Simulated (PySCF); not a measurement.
# C$_{8}$H$_{12}$O$_{2}$: what the fields show

```xyz
22

C    -3.0993   -0.6798    0.0376
C    -1.7970    0.0913    0.2141
C    -1.8726    1.4753   -0.4279
O    -0.7828   -0.6995   -0.4098
C     0.5135   -0.4361   -0.1360
C     1.4883   -1.0028   -0.8408
C     2.9442   -0.7811   -0.5407
C     3.0744    0.1118    0.6571
C     2.0236    0.6231    1.2743
O     0.7188    0.4162    0.9212
H    -3.0168   -1.6605    0.4980
H    -3.3073   -0.8109   -1.0207
H    -3.9188   -0.1366    0.4991
H    -1.5702    0.1936    1.2835
H    -0.9332    2.0066   -0.2968
H    -2.0732    1.3764   -1.4924
H    -2.6680    2.0544    0.0332
H     1.2220   -1.6607   -1.6492
H     3.4467   -1.7397   -0.3541
H     3.4513   -0.3286   -1.4041
H     4.0654    0.3362    1.0170
H     2.0808    1.2708    2.1363
```

Geometry: GFN2-xTB.

Computed with PBE0/pcSseg-1, SCF density, gas phase, non-relativistic (PySCF 2.14.0).

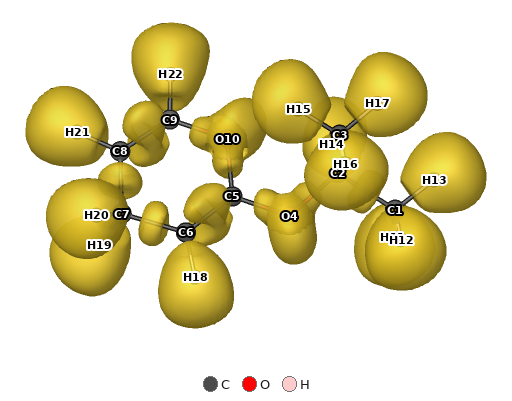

Figure 1. Isosurface of the ELF at 0.75 (yellow), seen across its widest extent. Only the valence region is drawn (cores and ρ < 0.01 e/Å³ removed).

**Where are the electrons localised?**

The surface consists of six regions between bonded C–C atoms (shared pairs), twelve regions around hydrogen nuclei and two regions on O in which the atom's valence shell and bonds are merged. Along the contacts the grid gives the following. C–C (1.32 Å): the ELF peaks at about 0.90 between the atoms; a short, multiple covalent bond. C–O (1.35 Å): the ELF peaks at about 0.90 between the atoms (a polar covalent bond).

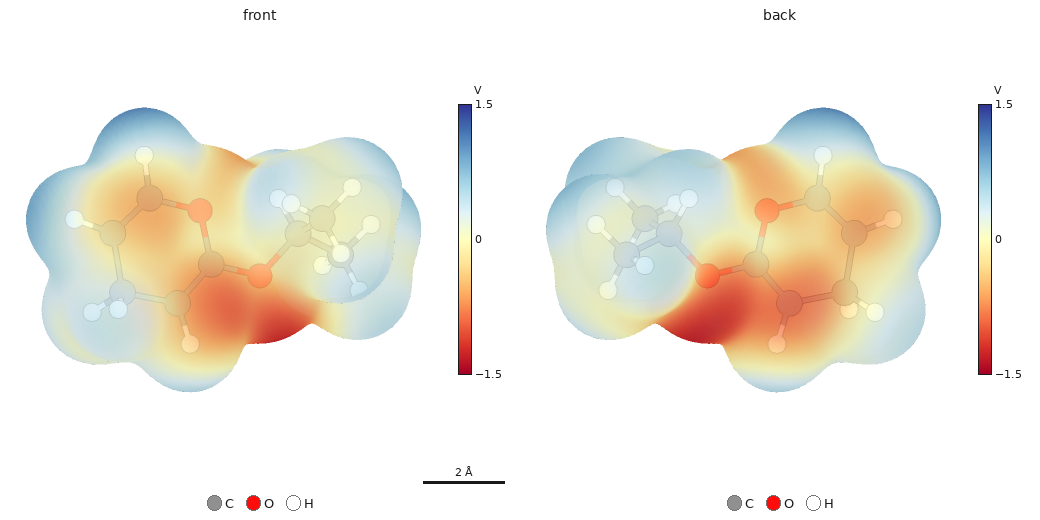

Figure 2. The electrostatic potential painted on the density surface at 0.002 e/bohr³, seen from the front and from behind; red is negative and blue positive.

**Which sites attract a positive test charge, and which a negative one?**

A positive charge is drawn to the negative regions and a negative charge to the positive ones. The most negative region (about −1.3 V, or −30 kcal/mol for a unit charge) lies over O4, the most positive (about +1.0 V, or +23 kcal/mol for a unit charge) over H22. O4 is a likely acceptor of a hydrogen bond.

**How polar is the molecule by this calculation?**

Its dipole moment is 1.16 D.

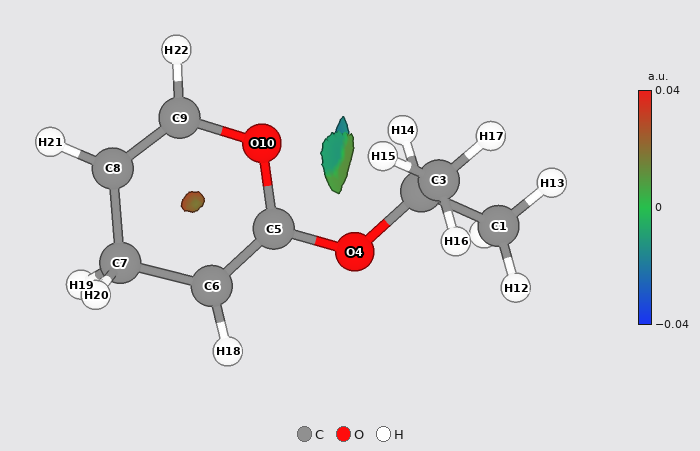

Figure 3. Non-covalent interaction (NCI) plot: the surface where the reduced density gradient is 0.5, for densities under 0.05 a.u., coloured by sign(λ₂)ρ; seen at a tilt.

**What holds or crowds the atoms apart from the covalent bonds?**

- Between O10 and C5 on one side and C2 and H14 on the other: a weak contact, attractive (blue-green) on one side and crowded (olive to red) on the other
- Inside the ring or cage of C5, C6, C7, C8, C9 and O10: steric crowding (red)

Run time: the PBE0/pcSseg-1 NMR shielding run behind this (22 atoms in its input) took 58 s of wall time on one thread of Arm Neoverse V1, with a peak memory of 1 GiB. The host was shared, so the time is rough.
